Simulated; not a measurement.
## λ, α²F and ρ(T) of NbInAu in the AlB2 type

Wanted: the electron–phonon coupling λ, α²F(ω) and the phonon-limited resistivity of NbInAu in the AlB2 type, on meshes from cheap to dear.

Calculated with an electronic-structure code; DFT PBE, scalar-relativistic, plane waves, PAW; PAW set soft_1.

The structure was built from a prototype and need not be the compound's stable phase.

## 1. Starting point

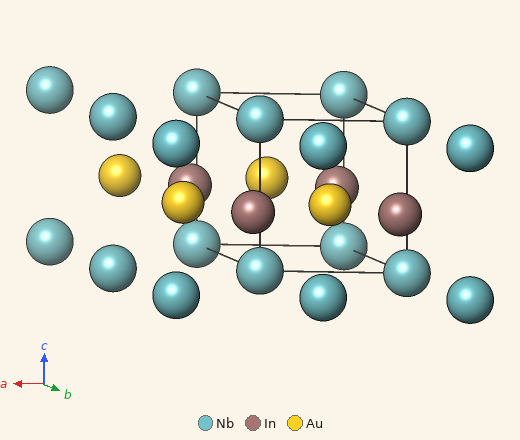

The starting structure, seen from a free direction (niobium teal, indium brown, gold yellow). 2×2×1 cells are drawn. Some periodic images of atoms are drawn too.

## 2. A first look on a coarse mesh

One cheap point first: pressure, gap and cost.

Contents of input.yaml:

```yaml
crystal:
  lattice:
    - [4.06428, 0.0, 0.0]
    - [-2.03214, 3.51977, 0.0]
    - [0.0, 0.0, 4.26749]
  atoms:
    - { symbol: Nb, position: [0.0, 0.0, 0.0] }
    - { symbol: In, position: [0.33333333, 0.66666667, 0.5] }
    - { symbol: Au, position: [0.66666667, 0.33333333, 0.5] }
kpoints:
  mp_grid: { grid: [6, 6, 4] }
hamiltonian:
  xc: pbe
  pseudopotentials: { kind: paw, paw: { folder: soft_1 } }
scf:
  occupations: { method: gaussian, width: 0.1 }
output:
  forces: true
  stress: true
  eigenvalues: true
```

Launch:

```console
> dft run input.yaml --threads 4 --pin off --max-ram 12288MiB --backend cpu --events-out ev --progress --plain --runs-dir out
```

Numbers of over 12 decimals in the logs are rounded to 6 here.

Output:

```text
[the first part of the log is left out]
E sigma→0 (E₀):  -23298.446884 eV
Entropy (-TS):   -0.008860 eV (-2.953 meV/atom)
Fermi energy:    15.489154 eV
--- Per-component energies (eV) ---
  E_band       = -386.458157
  E_kinetic    = 1171.068699
  E_local      = -4150.292773  (includes V_loc(G=0)·N_el)
  E_nonlocal   = 519.717590
  E_hartree    = 1708.086116
  E_xc         = -524.871725
  E_vxc        = -552.852022  (∫ρ·V_xc dr)
  E_paw        = -17022.930071  (= ΣΔE_a)
  E_vpaw       = -790.274520  (= ΣTr[D̂ρ^β])
  E_aug_tail   = 0.001875  (compensation charges beyond the density's cutoff)
  E_ewald      = -4999.222166
  E_smearing   = -0.008860  (= −TS)
  E_closure    = 0.000000  (closes the sum)
  Σ components = -23298.451314   (vs F -23298.451314, Δ=0.00e0)
--- Forces (eV/Å), atoms counted from 1 ---
  atom   1  Nb     0.00000000     0.00000000    -0.00000000
  atom   2  In     0.00000000     0.00000000    -0.00000000
  atom   3  Au     0.00000000    -0.00000000     0.00000000
  max |Σ_I F_I| component: 8.33e-17 eV/Å
--- Stress (GPa, compression-positive) ---
       35.429785      -0.000000       0.000000
       -0.000000      35.429785       0.000000
        0.000000       0.000000     -14.154637
  P = ⅓ Tr σ = 18.9016 GPa (189.016 kbar)
--- Band table (eV; the first three rows and the last of 21) ---
  k-point 0: bands = ["-90.9930", "-42.4973", "-42.4973", "-42.1539", "-40.0346", "-16.0721", "-16.0032", "-16.0032", "0.9452", "0.9452", "0.9505", "1.1681", "1.1681", "5.8736", "9.3060", "9.3060", "10.3136", "10.5869", "10.5869", "14.9071", "15.0102", "15.0102", "15.6795", "16.2788", "16.2788", "20.6558", "21.5468"]
  k-point 1: bands = ["-90.9930", "-42.4973", "-42.4973", "-42.1543", "-40.0341", "-16.0811", "-16.0028", "-16.0028", "0.9419", "0.9419", "0.9679", "1.1620", "1.1620", "6.2814", "9.2464", "9.2464", "10.5071", "10.5451", "10.5451", "13.1808", "15.3684", "15.3684", "15.7409", "16.2480", "16.2480", "21.4983", "21.4983"]
  k-point 2: bands = ["-90.9929", "-42.4973", "-42.4973", "-42.1547", "-40.0335", "-16.0901", "-16.0024", "-16.0024", "0.9387", "0.9387", "0.9853", "1.1557", "1.1557", "6.8086", "9.1969", "9.1969", "10.4904", "10.4904", "10.9928", "11.4054", "15.9699", "15.9699", "16.0449", "16.0449", "16.0668", "20.7622", "20.7622"]
  k-point 20: bands = ["-90.9922", "-42.5005", "-42.4958", "-42.1544", "-40.0322", "-16.0825", "-16.0265", "-16.0255", "0.6292", "0.7960", "1.0875", "1.1649", "1.1846", "8.4558", "9.9254", "10.1689", "10.4394", "10.7652", "11.3197", "11.8327", "13.7380", "14.3428", "14.5490", "16.5028", "18.2265", "18.3897", "18.5323"]
```

Run time: 1.3 s. Hardware: 4 threads of Arm Neoverse V1, shared host; peak memory 0.38 GiB; 4.6 s of CPU time.

Numbers from this step:

- pressure: 18.90 GPa
- volume per atom: 20.35 Å³/atom
- metallic on mesh: yes
- gap on the k-mesh: 0 eV

The start is at 19 GPa on this mesh and has no gap.

## 3. Rough relaxation

The start is far from rest, so a relaxation with loose thresholds does the first part.

Edit input.yaml of step 2 so:

```diff
@@ -10,3 +10,3 @@
 kpoints:
-  mp_grid: { grid: [6, 6, 4] }
+  mp_grid: { grid: [6, 6, 6] }
 hamiltonian:
@@ -20 +20,6 @@
   eigenvalues: true
+relax:
+  adjacent_minimum: "off"
+  f_tol: 0.05
+  max_steps: 80
+  cell: { stress_tol: 0.5 }
```

Output:

```text
[...]
Crystal: 3 atoms, lattice volume = 61.048 Å³
Basis set: ecut = 420 eV, 1203 PW (Γ), exchange–correlation on 60×60×60 points (8 copies of the dense FFT grid, shifted against one another)
Bands: 27, of which v1, the nominal top of the filled ones, is band 23 counted from 1 (22 counted from 0)
Symmetry: 12 space group operations
[...]
k-points: 28 of 216 (time reversal used)
[...]
SCF iter   1: F=—  HF=-23304.028461 eV  |F-HF|=—  |Δ(HF+E_count)|=         —  Δρ=1.82e-1  dr2=3.57e1  ethr=3.10e-3  ⟨swp⟩=5.8  Hψ=2934  notcnv=0
[...]
SCF iter   9: F=-23298.424408 eV  HF=-23298.424408 eV  |F-HF|=4.03e-8  |Δ(HF+E_count)|=   1.89e-8  Δρ=9.85e-6  dr2=8.83e-8  ethr=2.22e-10  ⟨swp⟩=4.4  Hψ=3308  notcnv=0
SCF 1 converged in 9 iterations: F = -23298.424408 eV  dr2 = 8.83e-8
[...]
relax step   1: F+E_penalty+E_count = -23298.42440812 eV  Δ(F+E_penalty+E_count) = +0.000e0 eV  max|allowed force component| = 2.436e-16 eV/Å  Δτ_max = 0.0000 Å  P = +19.038 GPa  Ω = 61.048 Å³  (9 SCF iters, dr2 threshold 1.00e-7 eV, accepted)
Crystal: 3 atoms, lattice volume = 65.029 Å³
Basis set: ecut = 420 eV, 1255 PW (Γ), exchange–correlation on 60×60×60 points (8 copies of the dense FFT grid, shifted against one another)
[...]
iter 1 solved again at ethr=1.63e-4 eV; its pass at ethr=3.10e-3 eV (dr2=7.33e-2 eV) is discarded
[...]
SCF iter   7: F=-23299.480193 eV  HF=-23299.480193 eV  |F-HF|=7.64e-8  |Δ(HF+E_count)|=  6.91e-11  Δρ=1.36e-5  dr2=1.40e-7  ethr=6.67e-10  ⟨swp⟩=5.6  Hψ=3079  notcnv=0
SCF 2 converged in 7 iterations: F = -23299.480193 eV  dr2 = 1.40e-7
relax step   2: F+E_penalty+E_count = -23299.48019278 eV  Δ(F+E_penalty+E_count) = -1.056e0 eV  max|allowed force component| = 1.295e-16 eV/Å  Δτ_max = 0.0000 Å  P = +2.950 GPa  Ω = 65.029 Å³  energy of the carried Pulay correction = -1.010e-3 eV  (7 SCF iters, dr2 threshold 3.00e-7 eV, accepted)
Crystal: 3 atoms, lattice volume = 64.085 Å³
Basis set: ecut = 420 eV, 1243 PW (Γ), exchange–correlation on 60×60×60 points (8 copies of the dense FFT grid, shifted against one another)
[...]
SCF iter   7: F=-23299.946468 eV  HF=-23299.946468 eV  |F-HF|=2.70e-8  |Δ(HF+E_count)|=   7.96e-9  Δρ=9.06e-6  dr2=6.41e-8  ethr=6.67e-10  ⟨swp⟩=5.1  Hψ=3021  notcnv=0
SCF 3 converged in 7 iterations: F = -23299.946468 eV  dr2 = 6.41e-8
relax step   3: F+E_penalty+E_count = -23299.94646802 eV  Δ(F+E_penalty+E_count) = -4.663e-1 eV  max|allowed force component| = 1.143e-16 eV/Å  Δτ_max = 0.0000 Å  P = +0.579 GPa  Ω = 64.085 Å³  energy of the carried Pulay correction = -8.274e-4 eV  (7 SCF iters, dr2 threshold 3.00e-7 eV, accepted)
[... from here on, the SCF cycles and remarks between the steps are left out ...]
relax step   4: F+E_penalty+E_count = -23300.33993476 eV  Δ(F+E_penalty+E_count) = -3.935e-1 eV  max|allowed force component| = 8.943e-17 eV/Å  Δτ_max = 0.0000 Å  P = -0.252 GPa  Ω = 62.526 Å³  energy of the carried Pulay correction = -4.903e-4 eV  (7 SCF iters, dr2 threshold 3.00e-7 eV, accepted)
relax step   5: F+E_penalty+E_count = -23300.72680656 eV  Δ(F+E_penalty+E_count) = -3.869e-1 eV  max|allowed force component| = 2.629e-16 eV/Å  Δτ_max = 0.0000 Å  P = -0.271 GPa  Ω = 60.701 Å³  energy of the carried Pulay correction = -7.494e-5 eV  (7 SCF iters, dr2 threshold 3.00e-7 eV, accepted)
relax step   6: F+E_penalty+E_count = -23301.04692233 eV  Δ(F+E_penalty+E_count) = -3.201e-1 eV  max|allowed force component| = 3.595e-16 eV/Å  Δτ_max = 0.0000 Å  P = +0.729 GPa  Ω = 58.709 Å³  energy of the carried Pulay correction = +3.979e-4 eV  (7 SCF iters, dr2 threshold 3.00e-7 eV, accepted)
relax step   7: F+E_penalty+E_count = -23301.24008821 eV  Δ(F+E_penalty+E_count) = -1.932e-1 eV  max|allowed force component| = 1.681e-16 eV/Å  Δτ_max = 0.0000 Å  P = +2.427 GPa  Ω = 56.889 Å³  energy of the carried Pulay correction = +8.409e-4 eV  (7 SCF iters, dr2 threshold 3.00e-7 eV, accepted)
relax step   8: F+E_penalty+E_count = -23301.27490747 eV  Δ(F+E_penalty+E_count) = -3.482e-2 eV  max|allowed force component| = 2.930e-17 eV/Å  Δτ_max = 0.0000 Å  P = -1.197 GPa  Ω = 57.824 Å³  energy of the carried Pulay correction = +5.652e-4 eV  (6 SCF iters, dr2 threshold 3.00e-7 eV, accepted)
relax step   9: F+E_penalty+E_count = -23301.27712678 eV  Δ(F+E_penalty+E_count) = -2.219e-3 eV  max|allowed force component| = 4.148e-16 eV/Å  Δτ_max = 0.0000 Å  P = +0.298 GPa  Ω = 57.234 Å³  energy of the carried Pulay correction = +7.239e-4 eV  (5 SCF iters, dr2 threshold 3.00e-7 eV, accepted)
relax step  10: F+E_penalty+E_count = -23301.27735064 eV  Δ(F+E_penalty+E_count) = -2.239e-4 eV  max|allowed force component| = 2.074e-16 eV/Å  Δτ_max = 0.0000 Å  P = +0.003 GPa  Ω = 57.378 Å³  energy of the carried Pulay correction = +6.870e-4 eV  (5 SCF iters, dr2 threshold 3.00e-7 eV, accepted)
relax step  11: F+E_penalty+E_count = -23301.28849364 eV  Δ(F+E_penalty+E_count) = -1.114e-2 eV  max|allowed force component| = 2.074e-16 eV/Å  Δτ_max = 0.0000 Å  P = +0.411 GPa  Ω = 57.378 Å³  stress off target by 6.15e-1 GPa  SCF on the basis re-selected at this cell (its energy is not comparable with the rows above)  (6 SCF iters)
relax step  12: F+E_penalty+E_count = -23301.28901877 eV  Δ(F+E_penalty+E_count) = -5.251e-4 eV  max|allowed force component| = 1.958e-16 eV/Å  Δτ_max = 0.0000 Å  P = +0.036 GPa  Ω = 57.508 Å³  energy of the carried Pulay correction = -3.794e-5 eV  (4 SCF iters, dr2 threshold 3.00e-7 eV, accepted)
[...]
SCF iter   4: F=-23301.289059 eV  HF=-23301.289059 eV  |F-HF|=4.15e-9  |Δ(HF+E_count)|=   5.56e-9  Δρ=1.64e-6  dr2=3.24e-10  ethr=6.67e-12  ⟨swp⟩=2.9  Hψ=2588  notcnv=0
SCF 13 converged in 4 iterations: F = -23301.289059 eV  dr2 = 3.24e-10
relax step  13: F+E_penalty+E_count = -23301.28905924 eV  Δ(F+E_penalty+E_count) = -4.047e-5 eV  max|allowed force component| = 1.897e-16 eV/Å  Δτ_max = 0.0000 Å  P = +0.037 GPa  Ω = 57.508 Å³  stress off target by 6.80e-2 GPa  SCF on the basis re-selected at this cell (its energy is not comparable with the rows above)  (4 SCF iters)
[...]
SCF converged after 4 iterations
Free energy (F): -23301.289059 eV
[...]
Internal energy: -23301.271268 eV  (E = F + TS)
E sigma→0 (E₀):  -23301.280164 eV
Entropy (-TS):   -0.017791 eV (-5.930 meV/atom)
Fermi energy:    16.923946 eV
[...]
--- Stress (GPa, compression-positive) ---
        0.068047      -0.000000      -0.000000
        0.000000       0.068047       0.000000
       -0.000000       0.000000      -0.026342
  P = ⅓ Tr σ = 0.0366 GPa (0.366 kbar)
--- Band table (eV; the first three rows and the last of 28) ---
  k-point 0: bands = [... 19 lower, 14.6722, 14.6722, 15.0316, 17.8053, 18.8214, 18.8214, 20.6807, 20.6807]
  k-point 1: bands = [... 19 lower, 15.3633, 15.3633, 15.7632, 17.8120, 17.8120, 18.0715, 21.3166, 21.9979]
  k-point 2: bands = [... 19 lower, 16.0874, 16.5386, 16.5386, 16.9510, 16.9510, 19.0586, 19.8748, 21.4808]
  k-point 27: bands = [... 19 lower, 14.8034, 15.1241, 15.8565, 16.4469, 18.5859, 18.9518, 19.3070, 19.6066]
--- Relaxed structure (11 steps of the walk, 11 accepted, 2 SCFs on fresh bases) ---
  F+E_penalty+E_count = -23301.28905924 eV   max|allowed force component| = 1.897e-16 eV/Å   (the final SCF, on the basis selected at the relaxed cell)
  cell:  # Å, volume = 57.5079 Å³
    - [4.698943, 0, 0]
    - [-2.349472, 4.069404, -9.060216196334064e-18]
    - [0, -1.0984917625052632e-17, 3.007434]
  atoms:
    - { symbol: Nb, position: [0, 0, 0] }
    - { symbol: In, position: [0.333333, 0.666667, 0.5] }
    - { symbol: Au, position: [0.666667, 0.333333, 0.5] }
```

Wall time 18 s (4 threads); peak memory 0.42 GiB.

The steps of the relaxation:

| step | energy less that of the first step (eV) | largest force component (eV/Å) | pressure (GPa) | volume (Å³) |
| --- | --- | --- | --- | --- |
| 1 | 0.0000 | 0.0000 | 19.04 | 61.05 |
| 2 | -1.0558 | 0.0000 | 2.95 | 65.03 |
| 3 | -1.5221 | 0.0000 | 0.58 | 64.08 |
| 4 | -1.9155 | 0.0000 | -0.25 | 62.53 |
| 5 | -2.3024 | 0.0000 | -0.27 | 60.70 |
| 6 | -2.6225 | 0.0000 | 0.73 | 58.71 |
| 7 | -2.8157 | 0.0000 | 2.43 | 56.89 |
| 8 | -2.8505 | 0.0000 | -1.20 | 57.82 |
| 9 | -2.8527 | 0.0000 | 0.30 | 57.23 |
| 10 | -2.8529 | 0.0000 | 0.00 | 57.38 |
| 11* | -2.8641 | 0.0000 | 0.41 | 57.38 |
| 12 | -2.8646 | 0.0000 | 0.04 | 57.51 |
| 13* | -2.8647 | 0.0000 | 0.04 | 57.51 |

Relaxation steps marked * repeat the geometry before them on a plane-wave basis chosen anew for their cell, so energy and pressure can jump there.

Forces are held to the 12 operations that the run works with; a distortion that breaks them can't arise in this run.

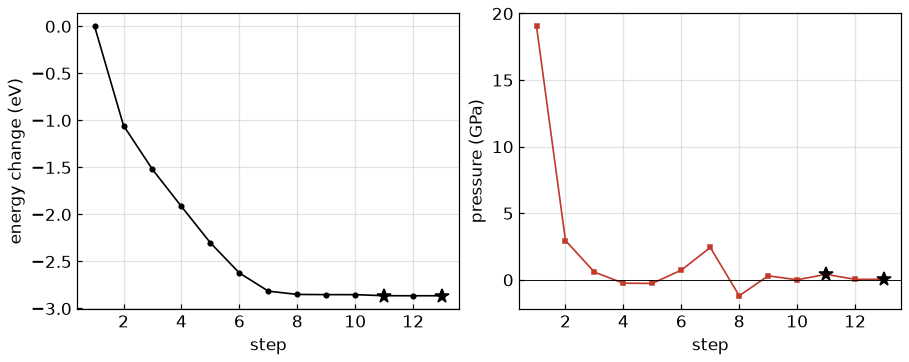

Energy and pressure along the relaxation. Stars mark steps on a basis chosen anew.

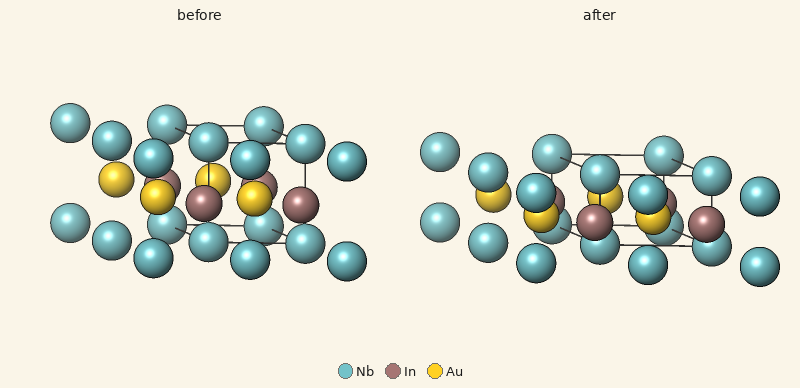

Before and after, at one scale.

| cell as run | before | after | change |
| --- | --- | --- | --- |
| a (Å) | 4.064 | 4.699 | +15.6 % |
| b (Å) | 4.064 | 4.699 | +15.6 % |
| c (Å) | 4.267 | 3.007 | -29.5 % |
| volume (Å³/atom) | 20.35 | 19.17 | -5.8 % |

Final coordinates:

```xyz
3
Lattice="4.6989 0.0000 0.0000 -2.3495 4.0694 0.0000 0.0000 0.0000 3.0074" Properties=species:S:1:pos:R:3 pbc="T T T"
Nb    0.0000    0.0000    0.0000
In    0.0000    2.7129    1.5037
Au    2.3495    1.3565    1.5037
```

Numbers from this step:

| Item | Value |
| --- | --- |
| pressure | 0.03658 GPa |
| volume per atom | 19.17 Å³/atom |

The largest force is now zero by symmetry and the largest stress component 0.068 GPa.

## 4. Relaxing cell and atoms

Lattice constant and positions set the bands and the force constants, so the cell is relaxed first.

input.yaml, the sections that differ from step 3:

```yaml
crystal:
  lattice:
    - [4.6989433783, 0.0, 0.0]
    - [-2.3494716892, 4.0694043366, 0.0]
    - [0.0, 0.0, 3.0074342169]
  atoms:
    - { symbol: Nb, position: [0.0, 0.0, 0.0] }
    - { symbol: In, position: [0.3333333333, 0.6666666667, 0.5] }
    - { symbol: Au, position: [0.6666666667, 0.3333333333, 0.5] }
kpoints:
  mp_grid: { grid: [9, 9, 10] }
relax:
  adjacent_minimum: "off"
  f_tol: 0.005
  max_steps: 80
  cell: { stress_tol: 0.05 }
# hamiltonian, scf, output: as in step 3
```

Output:

```text
[the first part of the log is left out]
  E_vxc        = -551.482849  (∫ρ·V_xc dr)
  E_paw        = -17022.161983  (= ΣΔE_a)
  E_vpaw       = -789.550302  (= ΣTr[D̂ρ^β])
  E_aug_tail   = 0.001790  (compensation charges beyond the density's cutoff)
  E_ewald      = -5310.443545
  E_smearing   = -0.015168  (= −TS)
  E_closure    = 0.000000  (closes the sum)
  Σ components = -23301.272889   (vs F -23301.272889, Δ=0.00e0)
[...]
--- Stress (GPa, compression-positive) ---
       -0.008158       0.000000       0.000000
        0.000000      -0.008158       0.000000
       -0.000000       0.000000      -0.000073
  P = ⅓ Tr σ = -0.0055 GPa (-0.055 kbar)
--- Band table (eV; the first three rows and the last of 72) ---
[...]
--- Relaxed structure (4 steps of the walk, 4 accepted, 1 SCFs on fresh bases) ---
[...]
cell:  # Å, volume = 57.6613 Å³
    - [4.680734, 2.8755538407713798e-11, 0.0]
    - [-2.340367, 4.053635, 0.0]
    - [0.0, 0.0, 3.038967]
  atoms:
    - { symbol: Nb, position: [0, 0, 0.0] }
    - { symbol: In, position: [0.333333, 0.666667, 0.500000] }
    - { symbol: Au, position: [0.666667, 0.333333, 0.500000] }
```

The job ended after 16 s (4 threads; peak memory 0.49 GiB).

Step by step:

| step | energy less that of the first step (eV) | largest force component (eV/Å) | pressure (GPa) | volume (Å³) |
| --- | --- | --- | --- | --- |
| 1 | 0.0000 | 0.0000 | 0.20 | 57.51 |
| 2 | -0.0018 | 0.0000 | -0.71 | 58.00 |
| 3 | -0.0030 | 0.0000 | 0.39 | 57.50 |
| 4 | -0.0032 | 0.0000 | -0.01 | 57.66 |
| 5 | -0.0032 | 0.0000 | -0.01 | 57.66 |

The log counts 1 steps on a newly chosen plane-wave basis, not all of them marked here; energy and pressure can jump at such steps.

| conventional cell, symmetrised | before | after | change |
| --- | --- | --- | --- |
| a (Å) | 4.699 | 4.681 | -0.4 % |
| b (Å) | 4.699 | 4.681 | -0.4 % |
| c (Å) | 3.007 | 3.039 | +1.0 % |
| volume (Å³/atom) | 19.17 | 19.22 | +0.3 % |

Final coordinates:

```xyz
3
Lattice="4.6807 0.0000 0.0000 -2.3404 4.0536 0.0000 0.0000 0.0000 3.0390" Properties=species:S:1:pos:R:3 pbc="T T T"
Nb    0.0000    0.0000    0.0000
In    0.0000    2.7024    1.5195
Au    2.3404    1.3512    1.5195
```

This step gave:

```
pressure        : -0.005463 GPa
volume per atom : 19.22 Å³/atom
```

The largest force is now zero by symmetry and the largest stress component 0.0082 GPa.

## 5. Tight relaxation

No force is left; the cell is relaxed once more with another smearing and tight thresholds.

input.yaml, the sections that differ from step 4:

```yaml
crystal:
  lattice:
    - [4.6807340244, 0.0, 0.0]
    - [-2.3403670122, 4.0536345735, 0.0]
    - [0.0, 0.0, 3.0389668589]
  atoms:
    - { symbol: Nb, position: [0.0, 0.0, 0.0] }
    - { symbol: In, position: [0.3333333333, 0.6666666667, 0.5] }
    - { symbol: Au, position: [0.6666666667, 0.3333333333, 0.5] }
kpoints:
  mp_grid: { grid: [6, 6, 10] }
scf:
  occupations: { method: methfessel_paxton, width: 0.2 }
relax:
  adjacent_minimum: "off"
  f_tol: 0.001
  max_steps: 60
  cell: { stress_tol: 0.01 }
# hamiltonian, output: as in step 4
```

Output:

```text
[the first part of the log is left out]
  E_vxc        = -551.499575  (∫ρ·V_xc dr)
  E_paw        = -17022.159491  (= ΣΔE_a)
  E_vpaw       = -789.551884  (= ΣTr[D̂ρ^β])
  E_aug_tail   = 0.001789  (compensation charges beyond the density's cutoff)
  E_ewald      = -5311.366495
  E_smearing   = -0.005720  (= −TS)
  E_closure    = 0.000000  (closes the sum)
  Σ components = -23301.269136   (vs F -23301.269136, Δ=0.00e0)
[...]
--- Stress (GPa, compression-positive) ---
        0.000329       0.000000       0.000000
       -0.000000       0.000329       0.000000
        0.000000       0.000000      -0.000608
  P = ⅓ Tr σ = 0.0000 GPa (0.000 kbar)
--- Band table (eV; the first three rows and the last of 42) ---
[...]
--- Relaxed structure (4 steps of the walk, 4 accepted, 1 SCFs on fresh bases) ---
[...]
cell:  # Å, volume = 57.6391 Å³
    - [4.683126, 0.0, 0.0]
    - [-2.341563, 4.055706, 0.0]
    - [0.0, 0.0, 3.034692]
  atoms:
    - { symbol: Nb, position: [0, 0, 0.0] }
    - { symbol: In, position: [0.333333, 0.666667, 0.500000] }
    - { symbol: Au, position: [0.666667, 0.333333, 0.500000] }
```

Wall time 9.4 s (4 threads); peak memory 0.45 GiB.

Relaxation path:

| step | energy less that of the first step (eV) | largest force component (eV/Å) | pressure (GPa) | volume (Å³) |
| --- | --- | --- | --- | --- |
| 1 | 0.0000 | 0.0000 | -0.03 | 57.66 |
| 2 | 0.0000 | 0.0000 | 0.11 | 57.59 |
| 3 | 0.0000 | 0.0000 | -0.06 | 57.66 |
| 4 | -0.0001 | 0.0000 | 0.00 | 57.64 |
| 5 | -0.0001 | 0.0000 | 0.00 | 57.64 |

The log counts 1 steps on a newly chosen plane-wave basis, not all of them marked here; energy and pressure can jump at such steps.

| conventional cell, symmetrised | before | after | change |
| --- | --- | --- | --- |
| a (Å) | 4.681 | 4.683 | +0.1 % |
| b (Å) | 4.681 | 4.683 | +0.1 % |
| c (Å) | 3.039 | 3.035 | -0.1 % |
| volume (Å³/atom) | 19.22 | 19.21 | -0.0 % |

The relaxed structure:

```xyz
3
Lattice="4.6831 0.0000 0.0000 -2.3416 4.0557 0.0000 0.0000 0.0000 3.0347" Properties=species:S:1:pos:R:3 pbc="T T T"
Nb    0.0000    0.0000    0.0000
In    0.0000    2.7038    1.5173
Au    2.3416    1.3519    1.5173
```

Numbers from this step:

```yaml
pressure: 1.62e-5 GPa
volume_per_atom: 19.21 Å³/atom
```

The largest force is now zero by symmetry and the largest stress component 6.1e-4 GPa, small enough for phonons.

(Part 1 of 3 ends here.)

[Logs are printed without paths, hosts, clocks, repeated set-up lines and the standing remarks that a program may print on its own settings, such as how far it seeks lower states.]

[Hosts, paths, dates, database ids (printed as entryN), source tags and the programs' standing remarks are cut or masked in the printed files.]
